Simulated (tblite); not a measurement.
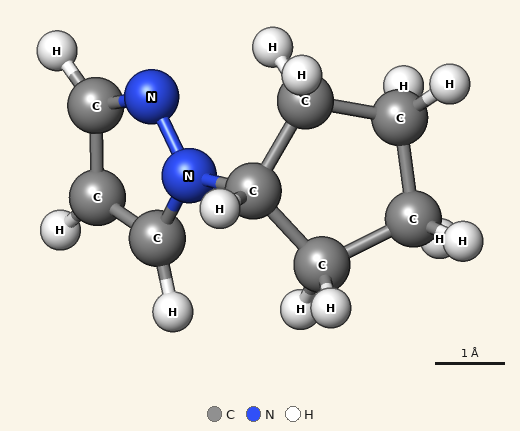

Figure 1. The starting structure (ball-and-stick view, seen at a tilt). Bond lengths as drawn: C–C 1.39 to 1.52 Å, C–H 1.09 to 1.13 Å, C–N 1.33 to 1.44 Å and N–N 1.32 Å.

**Geometry relaxation, with input and output: C₈H₁₂N₂ (part 1 of 4)**

System: C₈H₁₂N₂.
Method: GFN2-xTB geometry optimisation, gas phase (tblite 0.8.0).

### Log
```
step      E/eV     max force
  0    -791.08903    2.605
  1    -791.43671    1.010
  2    -791.50724    0.736
  3    -791.57775    0.692
  4    -791.62348    0.620
  5    -791.66411    0.535
  6    -791.68750    0.268
  7    -791.69756    0.194
  8    -791.70322    0.173
  9    -791.70815    0.163
 10    -791.71270    0.164
 11    -791.71706    0.165
 12    -791.72133    0.144
 13    -791.72553    0.171
 14    -791.72954    0.141
 15    -791.73349    0.151
 16    -791.73788    0.156
 17    -791.74302    0.156
 18    -791.74878    0.170
 19    -791.75443    0.170
 20    -791.75929    0.168
 21    -791.76352    0.164
 22    -791.76786    0.155
 23    -791.77278    0.174
 24    -791.77776    0.165
 25    -791.78171    0.137
 26    -791.78436    0.131
 27    -791.78656    0.123
 28    -791.78879    0.105
 29    -791.79073    0.080
 30    -791.79225    0.104
 31    -791.79380    0.140
 32    -791.79607    0.160
 33    -791.79953    0.163
 34    -791.80402    0.158
 35    -791.80850    0.139
 36    -791.81273    0.255
 37    -791.81665    0.208
 38    -791.82391    0.178
 39    -791.83042    0.210
 40    -791.83726    0.229
 41    -791.84287    0.178
 42    -791.84827    0.163
 43    -791.85275    0.194
 44    -791.85633    0.122
 45    -791.85896    0.143
 46    -791.86124    0.097
 47    -791.86379    0.117
 48    -791.86558    0.108
 49    -791.86742    0.102
 50    -791.86836    0.074
 51    -791.86921    0.063
 52    -791.87004    0.074
 53    -791.87084    0.057
 54    -791.87149    0.053
 55    -791.87200    0.052
 56    -791.87241    0.042
 57    -791.87275    0.046
 58    -791.87305    0.051
 59    -791.87339    0.052
 60    -791.87382    0.049
 61    -791.87431    0.052
 62    -791.87482    0.043
 63    -791.87536    0.054
 64    -791.87604    0.058
 65    -791.87693    0.067
 66    -791.87793    0.065
 67    -791.87884    0.054
 68    -791.87965    0.066
 69    -791.88054    0.088
 70    -791.88166    0.088
 71    -791.88279    0.072
 72    -791.88364    0.058
 73    -791.88419    0.048
 74    -791.88466    0.048
 75    -791.88518    0.051
 76    -791.88577    0.045
 77    -791.88644    0.049
 78    -791.88725    0.051
 79    -791.88821    0.059
 80    -791.88926    0.069
 81    -791.89041    0.075
 82    -791.89169    0.087
 83    -791.89304    0.112
 84    -791.89375    0.122
 85    -791.89541    0.106
 86    -791.89687    0.083
 87    -791.90011    0.086
 88    -791.90291    0.093
 89    -791.90536    0.156
 90    -791.90716    0.092
 91    -791.90883    0.113
 92    -791.91044    0.098
 93    -791.91236    0.117
 94    -791.91405    0.100
 95    -791.91507    0.150
 96    -791.91652    0.092
 97    -791.91753    0.065
 98    -791.91828    0.054
 99    -791.91882    0.049
100    -791.91959    0.065
101    -791.92062    0.068
102    -791.92139    0.163
103    -791.92261    0.075
104    -791.92355    0.066
105    -791.92488    0.180
106    -791.92566    0.100
107    -791.92667    0.057
108    -791.92740    0.272
109    -791.92897    0.064
110    -791.92985    0.055
111    -791.92595    0.506
112    -791.93144    0.036
113    -791.93225    0.043
114    -791.92791    0.499
115    -791.93334    0.041
116    -791.93402    0.045
117    -791.92895    0.517
118    -791.93499    0.034
119    -791.93560    0.045
120    -791.93018    0.518
121    -791.93655    0.043
122    -791.93715    0.051
123    -791.93173    0.539
124    -791.93809    0.038
125    -791.93867    0.052
126    -791.93099    0.574
127    -791.93946    0.042
128    -791.93996    0.045
129    -791.93805    0.376
130    -791.94088    0.039
131    -791.94135    0.048
132    -791.94003    0.343
133    -791.94212    0.046
134    -791.94249    0.056
135    -791.94243    0.228
136    -791.94355    0.066
137    -791.94394    0.050
138    -791.94412    0.220
139    -791.94502    0.030
140    -791.94529    0.028
141    -791.94525    0.143
142    -791.94573    0.030
143    -791.94588    0.030
144    -791.94600    0.144
145    -791.94653    0.025
146    -791.94675    0.022
147    -791.94704    0.088
148    -791.94723    0.026
149    -791.94731    0.024
150    -791.94752    0.031
151    -791.94762    0.022
152    -791.94769    0.015
153    -791.94777    0.018
154    -791.94783    0.010
155    -791.94786    0.011
156    -791.94787    0.009
```

### Trajectory as extended XYZ (Å, eV, eV/Å), 37 of the 157 frames kept, from step=0 to step=156
```
22
Properties=species:S:1:pos:R:3:forces:R:3 step=0 energy=-791.08903
C     2.9952   -0.6466    0.6337    0.0510  -0.7000   0.2100
C     2.9959    0.7193    0.3794   -0.9120  -0.3980  -0.3030
N     1.8303    1.0058   -0.2033    0.0840   2.5420  -0.5620
N     1.0701   -0.0632   -0.3590    1.9140  -1.3470   0.9240
C    -0.2508   -0.1134   -0.9412    0.7520   1.0820  -0.4950
C    -0.8687    1.2536   -0.6672    1.2240   1.1440  -0.1640
C    -1.8958    1.0443    0.3997   -0.4210   1.5080   1.1980
C    -2.1720   -0.4224    0.5030   -1.3310  -0.8870   1.1510
C    -1.1359   -1.1474   -0.3137   -0.6770  -1.5170  -0.7690
C     1.7666   -1.0891    0.1636    0.5700  -1.8830   0.3830
H     3.7816   -1.2374    1.1087   -0.5530   0.2620  -0.2980
H     3.7913    1.4252    0.6229   -0.8180  -0.1470  -0.3680
H    -0.2496   -0.3004   -2.0257    0.7240   0.1010   0.0920
H    -0.0799    1.9318   -0.2331   -0.5010  -0.5390  -0.7990
H    -1.2204    1.7264   -1.5865   -0.2310  -0.1350   0.1680
H    -1.4652    1.4022    1.3714   -0.5870  -0.0890  -0.6830
H    -2.7883    1.6443    0.1471    0.2200  -0.3110   0.4920
H    -2.1152   -0.7857    1.5614   -0.3980   0.3860  -0.7650
H    -3.1889   -0.6189    0.0912    0.5800  -0.1270   0.5280
H    -0.5676   -1.9002    0.2556   -0.3880   0.3390  -0.2280
H    -1.7086   -1.6686   -1.1255    0.7870   0.0410   0.5300
H     1.4656   -2.1404    0.2167   -0.0890   0.6720  -0.2420
22
Properties=species:S:1:pos:R:3:forces:R:3 step=4 energy=-791.62348
C     3.0006   -0.6585    0.6418    0.2680  -0.1290   0.1110
C     2.9573    0.7072    0.3665    0.1350  -0.0280   0.0250
N     1.8316    1.0438   -0.2251   -0.0900  -0.5070   0.0010
N     1.1358   -0.0932   -0.3395   -0.4490  -0.1810  -0.1080
C    -0.1981   -0.0870   -0.9314   -0.2910  -0.1440  -0.0720
C    -0.8446    1.2801   -0.6624    0.0340  -0.1090  -0.0150
C    -1.9013    1.0720    0.4226   -0.0050   0.0390   0.0090
C    -2.1973   -0.4271    0.5202    0.0520   0.0230  -0.0910
C    -1.1531   -1.1519   -0.3336    0.1910   0.0370  -0.0880
C     1.8154   -1.1436    0.1746   -0.5490  -0.0100  -0.2880
H     3.7707   -1.2305    1.1038    0.2480  -0.0040   0.1350
H     3.7180    1.4127    0.5900    0.1740   0.4330   0.0030
H    -0.1634   -0.2818   -2.0165    0.5010   0.1580   0.1800
H    -0.0712    1.9372   -0.2836    0.1220   0.2460  -0.1460
H    -1.2452    1.7182   -1.5760   -0.1180  -0.1380   0.0580
H    -1.4999    1.4205    1.3686   -0.0610   0.1160   0.1560
H    -2.7977    1.6403    0.1897   -0.0780   0.0400   0.1130
H    -2.1534   -0.7716    1.5505   -0.0690   0.0390   0.0610
H    -3.1877   -0.6391    0.1299   -0.1600  -0.0480   0.0540
H    -0.5967   -1.8854    0.2435   -0.0570   0.0210   0.0880
H    -1.6665   -1.6955   -1.1289    0.1890   0.0590  -0.0780
H     1.4365   -2.1474    0.1944    0.0130   0.0860  -0.1110
22
Properties=species:S:1:pos:R:3:forces:R:3 step=9 energy=-791.70815
C     3.0071   -0.6806    0.6402    0.0570   0.0770  -0.0220
C     2.9631    0.6912    0.3626   -0.0150  -0.0140  -0.0240
N     1.8261    1.0072   -0.2270   -0.0040   0.0280   0.0900
N     1.1200   -0.1165   -0.3263    0.0450   0.0460   0.1200
C    -0.2040   -0.0872   -0.9285    0.1330  -0.0090   0.0780
C    -0.8439    1.2843   -0.6565   -0.0650  -0.0710  -0.0270
C    -1.9018    1.0823    0.4352    0.0020  -0.0400  -0.0150
C    -2.2034   -0.4236    0.5145    0.0270   0.0540  -0.0240
C    -1.1529   -1.1498   -0.3408    0.0500   0.0840  -0.0170
C     1.8076   -1.1633    0.1687    0.0320   0.0370   0.0660
H     3.7948   -1.2276    1.1171   -0.0110  -0.0210  -0.0280
H     3.6944    1.4531    0.5700   -0.0850  -0.1290  -0.0520
H    -0.0655   -0.2519   -2.0064   -0.0430   0.0400   0.0440
H    -0.0604    1.9678   -0.3306   -0.0640   0.0270  -0.0540
H    -1.2775    1.6887   -1.5680   -0.1110  -0.0740  -0.0410
H    -1.5191    1.4401    1.3899    0.0270  -0.0340   0.0300
H    -2.8079    1.6461    0.2170    0.0280   0.0260  -0.0140
H    -2.1687   -0.7609    1.5492    0.0480  -0.0280   0.0130
H    -3.2038   -0.6463    0.1458   -0.0140   0.0640  -0.0580
H    -0.6085   -1.8769    0.2579   -0.0160   0.0480   0.0030
H    -1.6300   -1.6965   -1.1519   -0.0410   0.0040  -0.0410
H     1.4240   -2.1600    0.1671    0.0180  -0.1160  -0.0250
22
Properties=species:S:1:pos:R:3:forces:R:3 step=13 energy=-791.72553
C     3.0182   -0.6872    0.6323   -0.0210  -0.0460   0.0360
C     2.9675    0.6822    0.3582   -0.0600   0.0260   0.0710
N     1.8198    1.0050   -0.2006   -0.0350  -0.0100   0.0500
N     1.1143   -0.1163   -0.2869   -0.0280  -0.0580  -0.0280
C    -0.1920   -0.0847   -0.9146   -0.1060   0.0340  -0.0080
C    -0.8566    1.2777   -0.6621    0.0250   0.0610  -0.0210
C    -1.9000    1.0833    0.4419    0.0280   0.0340  -0.0150
C    -2.2041   -0.4185    0.5095    0.0000  -0.0180  -0.0010
C    -1.1501   -1.1430   -0.3460   -0.0530  -0.0100   0.0010
C     1.8082   -1.1720    0.1869    0.0120   0.0200  -0.0530
H     3.8043   -1.2310    1.1131    0.0510  -0.0450  -0.0560
H     3.6852    1.4490    0.5542    0.1680   0.0200   0.0220
H    -0.0437   -0.2319   -1.9940    0.0290  -0.0420   0.0620
H    -0.0841    1.9846   -0.3643   -0.0430   0.0640  -0.0520
H    -1.3193    1.6485   -1.5758   -0.0370  -0.0890  -0.0080
H    -1.5147    1.4331    1.4008    0.0350  -0.0230  -0.0640
H    -2.8001    1.6556    0.2189    0.0150   0.0100   0.0610
H    -2.1558   -0.7636    1.5430   -0.0780  -0.0220  -0.0580
H    -3.2062   -0.6263    0.1316    0.0500  -0.0070   0.0330
H    -0.6120   -1.8630    0.2677   -0.0390  -0.0220  -0.0890
H    -1.6255   -1.6828   -1.1667    0.0290   0.0040   0.0700
H     1.4363   -2.1794    0.1522    0.0570   0.1200   0.0460
22
Properties=species:S:1:pos:R:3:forces:R:3 step=17 energy=-791.74302
C     3.0281   -0.6936    0.6330    0.0080   0.0830  -0.0180
C     2.9656    0.6821    0.3787    0.0480  -0.0090   0.0380
N     1.8046    1.0054   -0.1552    0.1230   0.0810   0.0520
N     1.1034   -0.1179   -0.2507    0.0620   0.1300   0.0300
C    -0.1940   -0.0766   -0.8979    0.1070  -0.0340  -0.0250
C    -0.8705    1.2810   -0.6751   -0.0500  -0.0350  -0.0190
C    -1.8924    1.0885    0.4439   -0.0270  -0.0130   0.0440
C    -2.2048   -0.4111    0.5028   -0.0580   0.0150   0.0130
C    -1.1568   -1.1333   -0.3497    0.0350  -0.0400   0.0100
C     1.8153   -1.1729    0.1941   -0.0060   0.0210  -0.0050
H     3.8256   -1.2476    1.0876   -0.0140   0.0180  -0.0860
H     3.7124    1.4354    0.5426   -0.0460  -0.0330   0.0530
H    -0.0180   -0.2256   -1.9683    0.0280  -0.0680  -0.0990
H    -0.1205    2.0242   -0.4162   -0.0060   0.0420  -0.0850
H    -1.3753    1.5823   -1.5911    0.0270   0.0240  -0.0390
H    -1.4933    1.4205    1.3986    0.1130   0.0490   0.0490
H    -2.7887    1.6703    0.2390   -0.0410   0.0290   0.0710
H    -2.1648   -0.7742    1.5267   -0.0720   0.0170   0.0840
H    -3.2021   -0.6073    0.1210   -0.1200  -0.0400  -0.0400
H    -0.6237   -1.8589    0.2545    0.0520  -0.1070   0.0360
H    -1.6216   -1.6719   -1.1702   -0.0820  -0.0300  -0.0950
H     1.4610   -2.1794    0.1509   -0.0810  -0.1000   0.0290
22
Properties=species:S:1:pos:R:3:forces:R:3 step=22 energy=-791.76786
C     3.0402   -0.6954    0.6278    0.0160  -0.0650  -0.0370
C     2.9794    0.6840    0.4136   -0.0030   0.0170  -0.0590
N     1.8103    1.0283   -0.0883   -0.0390  -0.0250  -0.0480
N     1.1031   -0.0927   -0.2031   -0.0350  -0.0570   0.0020
C    -0.1782   -0.0733   -0.8854   -0.1140   0.0140   0.0100
C    -0.8953    1.2731   -0.7013   -0.0260   0.0190  -0.0150
C    -1.8834    1.0921    0.4564    0.0440  -0.0300  -0.0250
C    -2.2194   -0.4083    0.4980    0.0240   0.0040   0.0150
C    -1.1577   -1.1346   -0.3539   -0.0840   0.0000   0.0570
C     1.8191   -1.1651    0.2009    0.0170   0.0200   0.0280
H     3.8530   -1.2649    1.0280    0.0270  -0.0130   0.0010
H     3.7442    1.4188    0.5590   -0.0170   0.0660   0.1250
H     0.0226   -0.2420   -1.9535    0.0420  -0.0090   0.0510
H    -0.1781    2.0723   -0.5108   -0.0190  -0.1190  -0.0160
H    -1.4344    1.5084   -1.6191   -0.0160  -0.0180  -0.0010
H    -1.4314    1.4136    1.3978    0.0150  -0.0850  -0.0980
H    -2.7802    1.6948    0.2956    0.0990  -0.0450   0.0650
H    -2.2061   -0.7780    1.5251   -0.0190   0.0370  -0.0690
H    -3.2207   -0.5937    0.0996    0.1340   0.0360   0.0040
H    -0.6328   -1.8814    0.2397   -0.0500   0.0290  -0.0080
H    -1.6333   -1.6572   -1.1872    0.0650   0.0830   0.0430
H     1.4687   -2.1795    0.1601   -0.0630   0.1400  -0.0240
22
Properties=species:S:1:pos:R:3:forces:R:3 step=26 energy=-791.78436
C     3.0566   -0.7007    0.6111   -0.0210   0.0490   0.0130
C     2.9905    0.6850    0.4238   -0.0310   0.0340   0.0390
N     1.8096    1.0406   -0.0450   -0.0200   0.0180  -0.0280
N     1.0951   -0.0769   -0.1609    0.0080   0.0190  -0.0100
C    -0.1764   -0.0729   -0.8702    0.0360  -0.0100   0.0090
C    -0.9222    1.2587   -0.7300    0.0230   0.0130  -0.0010
C    -1.8655    1.0870    0.4599    0.0140   0.0340   0.0060
C    -2.2233   -0.4035    0.4951    0.0030   0.0370   0.0020
C    -1.1633   -1.1305   -0.3491    0.0280  -0.0070   0.0000
C     1.8209   -1.1531    0.2133   -0.0040  -0.0040  -0.0640
H     3.8797   -1.2801    0.9801   -0.0430   0.0310  -0.0160
H     3.7526    1.4191    0.6047   -0.0820   0.0020   0.0120
H     0.0629   -0.2563   -1.9268   -0.0080  -0.0240   0.0000
H    -0.2275    2.0807   -0.5920    0.1120   0.0340   0.0470
H    -1.4881    1.4462   -1.6424   -0.0450  -0.0700  -0.0070
H    -1.3700    1.3872    1.3817    0.1120  -0.0660   0.0180
H    -2.7538    1.7073    0.3567   -0.0200   0.0310  -0.0210
H    -2.2416   -0.7725    1.5187    0.0340  -0.0300   0.0270
H    -3.2145   -0.5722    0.0763   -0.0180   0.0230  -0.0440
H    -0.6526   -1.8924    0.2322    0.0020  -0.0260   0.0520
H    -1.6327   -1.6259   -1.1971   -0.0170  -0.0310  -0.0300
H     1.4532   -2.1555    0.1590   -0.0620  -0.0560  -0.0050
22
Properties=species:S:1:pos:R:3:forces:R:3 step=30 energy=-791.79225
C     3.0520   -0.6936    0.6069   -0.0380  -0.0250   0.0100
C     2.9830    0.6927    0.4296   -0.0350   0.0000   0.0190
N     1.8051    1.0485   -0.0461   -0.0500  -0.0030   0.0530
N     1.0938   -0.0701   -0.1621   -0.0140  -0.0240  -0.0370
C    -0.1751   -0.0764   -0.8684   -0.0140  -0.0100  -0.0400
C    -0.9209    1.2569   -0.7376    0.0270  -0.0250   0.0120
C    -1.8541    1.0887    0.4614    0.0450  -0.0280   0.0250
C    -2.2226   -0.3994    0.4956    0.0020  -0.0280  -0.0290
C    -1.1625   -1.1334   -0.3446   -0.0030  -0.0040  -0.0180
C     1.8188   -1.1489    0.2027   -0.0250   0.0020   0.0090
H     3.8763   -1.2758    0.9659   -0.0090   0.0250   0.0200
H     3.7359    1.4279    0.6330   -0.0200   0.0350  -0.0180
H     0.0660   -0.2710   -1.9220   -0.0210  -0.0050  -0.0370
H    -0.2151    2.0742   -0.5986   -0.0370  -0.0200  -0.0540
H    -1.5001    1.4258   -1.6471    0.0440   0.0110   0.0390
H    -1.3273    1.3630    1.3744    0.0100   0.0190   0.0190
H    -2.7431    1.7137    0.3731    0.0930   0.0250   0.0400
H    -2.2466   -0.7725    1.5198   -0.0010   0.0110  -0.0460
H    -3.2097   -0.5618    0.0629   -0.0110   0.0270   0.0160
H    -0.6601   -1.9008    0.2403   -0.0140   0.0320  -0.0070
H    -1.6338   -1.6217   -1.1984    0.0170  -0.0340   0.0430
H     1.4299   -2.1467    0.1586    0.0530   0.0170  -0.0220
```
